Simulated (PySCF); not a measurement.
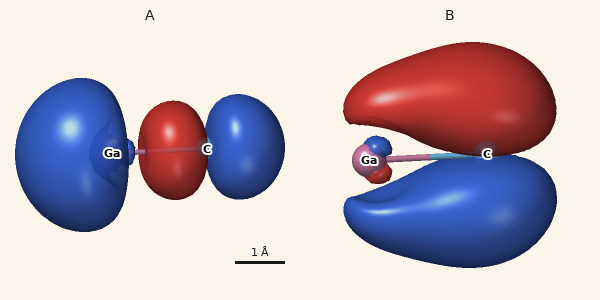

Figure 1: GaC (quartet). Two frontier α-spin orbitals, each drawn at the value that holds 80 % of its norm (blue and red are the two phases), in no order; of a degenerate pair one member is drawn.

Method: PBE0/def2-SVPD, non-relativistic Hamiltonian with scalar-relativistic core potentials where named, at a bond length of 2.007 Å (PySCF 2.14.0).

### Label each orbital by symmetry, say whether it is occupied, and order them by energy.

Orbital B: π, occupied in this spin, −7.05 eV; mainly on C (85 %).
Orbital A: σ, occupied in this spin, −6.55 eV; shared between the atoms (Ga 55 %, C 45 %).
